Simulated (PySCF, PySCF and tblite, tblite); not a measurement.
# C₈H₁₀O: conformers and averaged spectra

Aim: find the conformers of C₈H₁₀O (`C#C[C@H]1C=C(CC)OC1`), weigh them, and average their properties.

Computed with tblite 0.8.0 (tight binding) and PySCF 2.14.0 (DFT, with response routines of our own); each step states its level. Atoms count from 0 throughout.

## 1. The molecule as given

19 atoms, charge 0, multiplicity 1; geometry from: MMFF94s geometry.

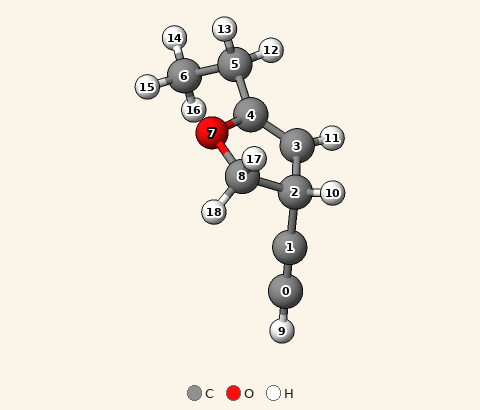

The starting geometry (carbon grey, oxygen red, hydrogen white), atoms numbered.

## 2. GFN2-xTB relaxation, conformer 1

The job: settings as JSON, then the geometry in Å.

```
{"job": {"xc": "GFN2-xTB", "basis": "xTB", "kind": "relax"}, "charge": 0, "multiplicity": 1}
C     -2.933400    -0.638100    -1.883000
C     -2.430300    -0.234900    -0.882000
C     -1.789700     0.241800     0.370800
C     -0.654900    -0.612700     0.731500
C      0.481800     0.055200     0.597300
C      1.867400    -0.433700     0.832600
C      2.678700    -0.529800    -0.455200
O      0.341800     1.372700     0.152400
C     -1.087900     1.590800     0.192500
H     -3.398300    -0.990000    -2.775700
H     -2.546100     0.302200     1.166700
H     -0.741700    -1.649700     1.066000
H      1.842000    -1.416400     1.327100
H      2.380800     0.245200     1.529800
H      3.681500    -0.897600    -0.236000
H      2.774900     0.445100    -0.924300
H      2.206800    -1.216800    -1.158400
H     -1.291200     2.241800     1.050600
H     -1.391900     2.133900    -0.710100
```

Started as:

```console
> OMP_NUM_THREADS=1 python ens_run.py task.json out
```

This one command runs the whole study; its stages follow in the order run.

What it wrote:

```text
step      E/eV     max force
  0    -713.06049    1.625
  1    -713.09544    3.601
  2    -713.14083    1.478
  3    -713.16378    0.607
  4    -713.16907    0.268
  5    -713.17363    0.203
  6    -713.17768    0.137
  7    -713.17921    0.109
  8    -713.18173    0.089
  9    -713.18285    0.073
 10    -713.18398    0.091
 11    -713.18525    0.100
 12    -713.18695    0.125
 13    -713.18867    0.123
 14    -713.19022    0.089
 15    -713.19153    0.091
 16    -713.19274    0.087
 17    -713.19382    0.082
 18    -713.19472    0.059
 19    -713.19544    0.068
 20    -713.19604    0.067
 21    -713.19662    0.066
 22    -713.19726    0.068
 23    -713.19801    0.060
 24    -713.19883    0.069
 25    -713.19965    0.061
 26    -713.20045    0.069
 27    -713.20121    0.066
 28    -713.20188    0.051
 29    -713.20240    0.044
 30    -713.20286    0.049
 31    -713.20333    0.046
 32    -713.20377    0.036
 33    -713.20377    0.036
 34    -713.20392    0.032
 35    -713.20402    0.103
 36    -713.20405    0.107
 37    -713.20414    0.032
 38    -713.20419    0.019
 39    -713.20433    0.065
 40    -713.20440    0.047
 41    -713.20445    0.021
 42    -713.20452    0.039
 43    -713.20459    0.055
 44    -713.20465    0.040
 45    -713.20468    0.012
 46    -713.20472    0.027
 47    -713.20476    0.042
 48    -713.20480    0.035
 49    -713.20484    0.015
 50    -713.20486    0.016
 51    -713.20489    0.034
 52    -713.20492    0.036
 53    -713.20495    0.020
 54    -713.20498    0.013
 55    -713.20502    0.029
 56    -713.20506    0.044
 57    -713.20511    0.036
 58    -713.20515    0.015
 59    -713.20518    0.017
 60    -713.20522    0.037
 61    -713.20527    0.045
 62    -713.20532    0.032
 63    -713.20536    0.014
 64    -713.20539    0.021
 65    -713.20542    0.030
 66    -713.20545    0.025
 67    -713.20548    0.019
 68    -713.20551    0.017
 69    -713.20555    0.036
 70    -713.20562    0.047
 71    -713.20569    0.040
 72    -713.20576    0.022
 73    -713.20581    0.020
 74    -713.20586    0.037
 75    -713.20591    0.035
 76    -713.20594    0.016
 77    -713.20595    0.009
 78    -713.20596    0.015
 79    -713.20597    0.018
 80    -713.20599    0.013
 81    -713.20600    0.008
 82    -713.20600    0.009
 83    -713.20601    0.014
 84    -713.20602    0.014
 85    -713.20603    0.008
 86    -713.20604    0.007
 87    -713.20604    0.010
 88    -713.20605    0.011
 89    -713.20605    0.007
 90    -713.20606    0.005
 91    -713.20606    0.005
 92    -713.20606    0.008
 93    -713.20607    0.006
 94    -713.20607    0.004
```

The energy fell by 0.146 eV, and the atoms moved 0.13 Å (root mean square).

**GFN2-xTB relaxation, conformer 2**

The job: settings as JSON, then the geometry in Å.

```
{"job": {"xc": "GFN2-xTB", "basis": "xTB", "kind": "relax"}, "charge": 0, "multiplicity": 1}
C     -3.743700     0.836200    -0.285400
C     -2.760300     0.200100    -0.482800
C     -1.528800    -0.599900    -0.705400
C     -0.380600     0.304900    -0.961000
C      0.468800     0.210800     0.077200
C      1.735800     0.972700     0.259100
C      2.960200     0.067000     0.216300
O      0.086800    -0.645000     1.094500
C     -1.057600    -1.348900     0.541600
H     -4.637000     1.413800    -0.110200
H     -1.699400    -1.295700    -1.539200
H     -0.266000     0.927800    -1.816900
H      1.701600     1.498800     1.233900
H      1.847200     1.741800    -0.515700
H      2.920600    -0.678700     1.018200
H      3.870800     0.652800     0.365200
H      3.031300    -0.455900    -0.736400
H     -0.730100    -2.363400     0.279400
H     -1.829500    -1.429900     1.324500
```

What it wrote:

```text
step      E/eV     max force
  0    -713.05887    1.926
  1    -713.04614    4.868
  2    -713.15574    0.855
  3    -713.16417    0.746
  4    -713.17158    0.175
  5    -713.17631    0.218
  6    -713.17924    0.216
  7    -713.18168    0.110
  8    -713.18358    0.098
  9    -713.18485    0.079
 10    -713.18580    0.074
 11    -713.18691    0.099
 12    -713.18840    0.117
 13    -713.19019    0.124
 14    -713.19187    0.103
 15    -713.19317    0.083
 16    -713.19416    0.076
 17    -713.19503    0.068
 18    -713.19573    0.064
 19    -713.19619    0.040
 20    -713.19619    0.040
 21    -713.19635    0.031
 22    -713.19661    0.048
 23    -713.19669    0.046
 24    -713.19681    0.099
 25    -713.19705    0.070
 26    -713.19721    0.031
 27    -713.19736    0.044
 28    -713.19754    0.070
 29    -713.19773    0.058
 30    -713.19789    0.031
 31    -713.19807    0.034
 32    -713.19829    0.065
 33    -713.19854    0.069
 34    -713.19874    0.048
 35    -713.19890    0.044
 36    -713.19907    0.053
 37    -713.19926    0.057
 38    -713.19941    0.047
 39    -713.19952    0.038
 40    -713.19962    0.042
 41    -713.19975    0.055
 42    -713.19993    0.055
 43    -713.20013    0.041
 44    -713.20034    0.030
 45    -713.20058    0.058
 46    -713.20088    0.079
 47    -713.20117    0.063
 48    -713.20137    0.030
 49    -713.20149    0.026
 50    -713.20157    0.041
 51    -713.20165    0.033
 52    -713.20170    0.016
 53    -713.20175    0.015
 54    -713.20180    0.032
 55    -713.20186    0.040
 56    -713.20193    0.030
 57    -713.20199    0.016
 58    -713.20203    0.016
 59    -713.20208    0.024
 60    -713.20215    0.030
 61    -713.20223    0.026
 62    -713.20230    0.020
 63    -713.20235    0.021
 64    -713.20240    0.027
 65    -713.20245    0.021
 66    -713.20250    0.014
 67    -713.20254    0.017
 68    -713.20259    0.019
 69    -713.20265    0.024
 70    -713.20273    0.021
 71    -713.20281    0.020
 72    -713.20287    0.018
 73    -713.20292    0.019
 74    -713.20297    0.013
 75    -713.20302    0.016
 76    -713.20306    0.016
 77    -713.20310    0.019
 78    -713.20313    0.015
 79    -713.20317    0.016
 80    -713.20321    0.016
 81    -713.20327    0.019
 82    -713.20333    0.021
 83    -713.20342    0.024
 84    -713.20351    0.022
 85    -713.20358    0.022
 86    -713.20366    0.023
 87    -713.20374    0.042
 88    -713.20377    0.117
 89    -713.20387    0.020
 90    -713.20390    0.015
 91    -713.20392    0.016
 92    -713.20393    0.008
 93    -713.20394    0.009
 94    -713.20395    0.008
 95    -713.20396    0.006
 96    -713.20396    0.006
 97    -713.20397    0.007
 98    -713.20398    0.009
 99    -713.20400    0.008
100    -713.20401    0.011
101    -713.20403    0.012
102    -713.20406    0.015
103    -713.20410    0.019
104    -713.20415    0.022
105    -713.20422    0.025
106    -713.20429    0.023
107    -713.20436    0.016
108    -713.20440    0.015
109    -713.20444    0.019
110    -713.20447    0.019
111    -713.20451    0.013
112    -713.20453    0.009
113    -713.20454    0.008
114    -713.20455    0.008
115    -713.20456    0.009
116    -713.20458    0.011
117    -713.20461    0.011
118    -713.20463    0.011
119    -713.20465    0.014
120    -713.20468    0.015
121    -713.20472    0.017
122    -713.20478    0.018
123    -713.20486    0.021
124    -713.20493    0.019
125    -713.20500    0.018
126    -713.20505    0.018
127    -713.20509    0.011
128    -713.20512    0.010
129    -713.20513    0.008
130    -713.20514    0.007
131    -713.20515    0.006
132    -713.20516    0.004
133    -713.20516    0.004
```

Relaxing gained 0.146 eV and moved the atoms by 0.20 Å on average (rms).

## 3. GFN2-xTB relaxation, conformer 3

The job: settings as JSON, then the geometry in Å.

```
{"job": {"xc": "GFN2-xTB", "basis": "xTB", "kind": "relax"}, "charge": 0, "multiplicity": 1}
C      3.214500     1.645700    -0.299700
C      2.497200     0.741800     0.034500
C      1.654000    -0.383900     0.472600
C      0.255200     0.097800     0.683600
C     -0.547700    -0.414900    -0.238200
C     -2.019400    -0.206000    -0.462900
C     -2.700200     0.718900     0.536100
O      0.098500    -1.226200    -1.172600
C      1.425800    -1.418000    -0.635200
H      3.820500     2.458900    -0.601700
H      2.059100    -0.858900     1.360500
H     -0.040100     0.752700     1.491800
H     -2.517000    -1.180900    -0.422600
H     -2.161500     0.199600    -1.470500
H     -3.768800     0.811800     0.301800
H     -2.271500     1.722900     0.528100
H     -2.617700     0.330300     1.563500
H      1.463700    -2.437700    -0.227900
H      2.145800    -1.344600    -1.448700
```

What it wrote:

```text
step      E/eV     max force
  0    -713.10275    1.253
  1    -713.14705    0.621
  2    -713.15791    0.488
  3    -713.16339    0.784
  4    -713.17019    0.576
  5    -713.17469    0.190
  6    -713.17844    0.185
  7    -713.18119    0.205
  8    -713.18361    0.148
  9    -713.18531    0.107
 10    -713.18696    0.107
 11    -713.18826    0.126
 12    -713.18917    0.080
 13    -713.18984    0.057
 14    -713.19047    0.083
 15    -713.19105    0.107
 16    -713.19157    0.085
 17    -713.19207    0.059
 18    -713.19264    0.086
 19    -713.19331    0.092
 20    -713.19406    0.096
 21    -713.19486    0.083
 22    -713.19574    0.092
 23    -713.19659    0.107
 24    -713.19723    0.078
 25    -713.19761    0.048
 26    -713.19787    0.046
 27    -713.19812    0.061
 28    -713.19832    0.050
 29    -713.19845    0.025
 30    -713.19845    0.025
 31    -713.19850    0.021
 32    -713.19860    0.021
 33    -713.19862    0.020
 34    -713.19866    0.058
 35    -713.19872    0.041
 36    -713.19877    0.033
 37    -713.19884    0.030
 38    -713.19890    0.041
 39    -713.19902    0.048
 40    -713.19912    0.043
 41    -713.19924    0.024
 42    -713.19935    0.040
 43    -713.19950    0.055
 44    -713.19967    0.052
 45    -713.19984    0.038
 46    -713.19997    0.037
 47    -713.20007    0.033
 48    -713.20016    0.027
 49    -713.20025    0.026
 50    -713.20032    0.028
 51    -713.20038    0.027
 52    -713.20045    0.023
 53    -713.20053    0.022
 54    -713.20062    0.026
 55    -713.20070    0.026
 56    -713.20079    0.028
 57    -713.20089    0.031
 58    -713.20103    0.029
 59    -713.20118    0.038
 60    -713.20132    0.031
 61    -713.20139    0.016
 62    -713.20143    0.014
 63    -713.20146    0.012
 64    -713.20150    0.015
 65    -713.20153    0.017
 66    -713.20157    0.016
 67    -713.20162    0.018
 68    -713.20168    0.022
 69    -713.20174    0.025
 70    -713.20181    0.020
 71    -713.20186    0.020
 72    -713.20192    0.021
 73    -713.20199    0.022
 74    -713.20205    0.025
 75    -713.20210    0.017
 76    -713.20214    0.014
 77    -713.20217    0.011
 78    -713.20219    0.009
 79    -713.20220    0.009
 80    -713.20221    0.009
 81    -713.20222    0.009
 82    -713.20223    0.008
 83    -713.20224    0.004
 84    -713.20224    0.004
 85    -713.20224    0.006
 86    -713.20225    0.009
 87    -713.20225    0.009
 88    -713.20226    0.007
 89    -713.20227    0.007
 90    -713.20227    0.010
 91    -713.20228    0.013
 92    -713.20229    0.012
 93    -713.20230    0.008
 94    -713.20230    0.009
 95    -713.20231    0.012
 96    -713.20232    0.010
 97    -713.20233    0.022
 98    -713.20233    0.030
 99    -713.20234    0.008
100    -713.20235    0.007
101    -713.20235    0.008
102    -713.20235    0.004
```

Relaxing gained 0.100 eV and moved the atoms by 0.13 Å on average (rms).

## 4. Shieldings, conformer 1: CAM-B3LYP/pcSseg-1 in dimethylsulfoxide

The job: settings as JSON, then the geometry in Å.

```
{"job": {"xc": "CAM-B3LYP", "basis": "pcSseg-1", "solvent": "dimethylsulfoxide", "kind": "nmr", "pop": true}, "charge": 0, "multiplicity": 1}
C     -3.003275    -0.574000    -1.854197
C     -2.473025    -0.207428    -0.846072
C     -1.787040     0.223844     0.358490
C     -0.623597    -0.680575     0.692345
C      0.505319     0.019534     0.671422
C      1.912761    -0.424425     0.888412
C      2.659067    -0.515063    -0.443690
O      0.330682     1.347154     0.385118
C     -1.056720     1.577331     0.168201
H     -3.482967    -0.892095    -2.731173
H     -2.515603     0.268467     1.177440
H     -0.734636    -1.727625     0.886874
H      1.906002    -1.396918     1.381957
H      2.414028     0.298403     1.535097
H      3.690391    -0.817888    -0.279624
H      2.652729     0.452174    -0.939654
H      2.180122    -1.242314    -1.095511
H     -1.395222     2.333116     0.883699
H     -1.188818     1.967559    -0.846597
```

What it wrote:

```text
coarse grid: 15976 points
cycle   1  E = -385.5935980903  dE =  1.648e+00  |g| = 6.145e-01  |ddm| = 4.056e+00
cycle   2  E = -385.5946302803  dE = -1.032e-03  |g| = 6.666e-01  |ddm| = 8.996e-01
cycle   3  E = -385.6698885909  dE = -7.526e-02  |g| = 9.405e-02  |ddm| = 4.414e-01
cycle   4  E = -385.6713237426  dE = -1.435e-03  |g| = 3.822e-02  |ddm| = 9.098e-02
cycle   5  E = -385.6716379602  dE = -3.142e-04  |g| = 1.136e-02  |ddm| = 3.999e-02
cycle   6  E = -385.6716653522  dE = -2.739e-05  |g| = 3.553e-03  |ddm| = 1.103e-02
cycle   7  E = -385.6716682010  dE = -2.849e-06  |g| = 8.566e-04  |ddm| = 2.993e-03
final grid: 154592 points
cycle   8  E = -385.7607119833  dE = -4.109e-05  |g| = 4.738e-03  |ddm| = 2.678e-02
cycle   9  E = -385.7607119377  dE =  4.558e-08  |g| = 5.067e-03  |ddm| = 6.992e-03
cycle  10  E = -385.7607168005  dE = -4.863e-06  |g| = 7.126e-04  |ddm| = 3.295e-03
cycle  11  E = -385.7607168893  dE = -8.877e-08  |g| = 1.719e-04  |ddm| = 6.034e-04
cycle  12  E = -385.7607168960  dE = -6.665e-09  |g| = 3.805e-05  |ddm| = 2.159e-04
cycle  13  E = -385.7607168963  dE = -3.635e-10  |g| = 9.976e-06  |ddm| = 4.569e-05
converged SCF energy = -385.7607168963

GIAO shielding tensors (ppm)
atom      isotropic    diamagn.    paramagn.     s11        s22        s33       span
  0 C      108.010     257.210    -149.200     39.555     41.604    242.871    203.317
  1 C       89.396     265.877    -176.481    -20.694    -11.942    300.823    321.518
  2 C      149.139     250.236    -101.097    125.296    157.935    164.186     38.890
  3 C       82.694     255.999    -173.306     -6.107    121.221    132.967    139.074
  4 C        7.782     258.316    -250.535   -103.403     47.322     79.426    182.829
  5 C      158.933     245.225     -86.292    146.816    156.411    173.571     26.755
  6 C      169.211     245.439     -76.228    154.410    167.641    185.583     31.173
  7 O      207.362     402.414    -195.051    136.681    179.868    305.537    168.856
  8 C      104.473     243.526    -139.053     65.408     95.858    152.153     86.744
  9 H       29.687      34.175      -4.488     24.627     24.653     39.780     15.153
 10 H       27.770      27.580       0.190     23.277     26.512     33.521     10.245
 11 H       26.867      34.266      -7.399     24.309     26.959     29.334      5.026
 12 H       29.400      29.925      -0.525     24.789     28.845     34.565      9.775
 13 H       29.649      28.777       0.872     25.426     28.358     35.162      9.736
 14 H       30.500      26.941       3.560     26.135     27.462     37.904     11.769
 15 H       30.402      30.067       0.335     25.899     29.946     35.362      9.463
 16 H       30.765      30.240       0.525     26.742     29.550     36.003      9.261
 17 H       26.807      28.431      -1.624     22.209     26.722     31.491      9.282
 18 H       27.131      29.174      -2.043     22.901     27.374     31.118      8.217
```

Wall time 50 s (1 thread of AMD EPYC 7B13, shared host); peak memory 1.2 GiB.

In short: HOMO -7.62 eV, LUMO 1.78 eV; dipole 0.73 D.

## 5. Shieldings, conformer 2: CAM-B3LYP/pcSseg-1 in dimethylsulfoxide

The job: settings as JSON, then the geometry in Å.

```
{"job": {"xc": "CAM-B3LYP", "basis": "pcSseg-1", "solvent": "dimethylsulfoxide", "kind": "nmr", "pop": false}, "charge": 0, "multiplicity": 1}
C     -3.803598     0.717270    -0.444380
C     -2.778226     0.111073    -0.558243
C     -1.513197    -0.591073    -0.678805
C     -0.360925     0.362312    -0.893899
C      0.499181     0.256355     0.113218
C      1.787570     0.969040     0.352594
C      2.979731     0.045662     0.097402
O      0.145651    -0.677934     1.049816
C     -1.083059    -1.271011     0.645625
H     -4.709291     1.238443    -0.352379
H     -1.596258    -1.317260    -1.496744
H     -0.301279     1.027179    -1.731066
H      1.810708     1.307917     1.390295
H      1.837492     1.838513    -0.303698
H      2.922520    -0.824201     0.746624
H      3.911602     0.569508     0.295428
H      2.983179    -0.291782    -0.936620
H     -0.921543    -2.346620     0.521759
H     -1.820061    -1.114140     1.439980
```

What it wrote:

```text
coarse grid: 15976 points
cycle   1  E = -385.5939210150  dE =  1.648e+00  |g| = 6.147e-01  |ddm| = 4.059e+00
cycle   2  E = -385.5948574083  dE = -9.364e-04  |g| = 6.672e-01  |ddm| = 8.972e-01
cycle   3  E = -385.6702730725  dE = -7.542e-02  |g| = 9.406e-02  |ddm| = 4.424e-01
cycle   4  E = -385.6717093073  dE = -1.436e-03  |g| = 3.821e-02  |ddm| = 9.086e-02
cycle   5  E = -385.6720234035  dE = -3.141e-04  |g| = 1.139e-02  |ddm| = 4.031e-02
cycle   6  E = -385.6720509496  dE = -2.755e-05  |g| = 3.545e-03  |ddm| = 1.102e-02
cycle   7  E = -385.6720537810  dE = -2.831e-06  |g| = 8.613e-04  |ddm| = 2.977e-03
final grid: 154592 points
cycle   8  E = -385.7609586991  dE = -4.149e-05  |g| = 4.628e-03  |ddm| = 2.543e-02
cycle   9  E = -385.7609587963  dE = -9.722e-08  |g| = 4.861e-03  |ddm| = 6.707e-03
cycle  10  E = -385.7609633122  dE = -4.516e-06  |g| = 7.041e-04  |ddm| = 3.160e-03
cycle  11  E = -385.7609633982  dE = -8.605e-08  |g| = 1.695e-04  |ddm| = 5.929e-04
cycle  12  E = -385.7609634046  dE = -6.402e-09  |g| = 3.680e-05  |ddm| = 2.054e-04
cycle  13  E = -385.7609634050  dE = -3.421e-10  |g| = 9.232e-06  |ddm| = 4.356e-05
converged SCF energy = -385.7609634050

GIAO shielding tensors (ppm)
atom      isotropic    diamagn.    paramagn.     s11        s22        s33       span
  0 C      107.968     256.625    -148.657     39.349     41.763    242.793    203.444
  1 C       89.503     265.212    -175.709    -20.562    -11.993    301.063    321.626
  2 C      149.200     247.598     -98.398    125.472    157.885    164.242     38.770
  3 C       82.609     255.414    -172.804     -6.218    124.022    130.025    136.243
  4 C        7.826     258.486    -250.660   -103.328     47.303     79.505    182.833
  5 C      158.878     244.736     -85.858    146.513    156.729    173.393     26.880
  6 C      169.203     244.535     -75.332    154.673    167.044    185.892     31.219
  7 O      208.062     402.465    -194.404    138.076    176.786    309.323    171.247
  8 C      104.558     243.125    -138.567     65.420     95.969    152.284     86.864
  9 H       29.688      33.904      -4.215     24.600     24.660     39.805     15.204
 10 H       27.813      27.727       0.087     23.256     26.797     33.386     10.130
 11 H       26.856      34.159      -7.304     24.347     26.844     29.376      5.029
 12 H       29.637      29.457       0.180     25.412     28.558     34.940      9.529
 13 H       29.387      30.181      -0.793     24.605     29.204     34.353      9.748
 14 H       30.427      29.366       1.061     25.683     30.112     35.487      9.805
 15 H       30.523      26.385       4.138     26.163     27.486     37.918     11.755
 16 H       30.841      29.166       1.675     26.814     29.397     36.312      9.498
 17 H       26.829      28.898      -2.069     22.248     26.881     31.358      9.110
 18 H       27.104      28.742      -1.637     22.788     27.331     31.193      8.405
```

It took 42 s on 1 thread of AMD EPYC 7B13, shared host; peak memory 1.2 GiB.

This run: HOMO -7.63 eV, LUMO 1.73 eV; dipole 0.89 D.

[end of part 1 of 4]
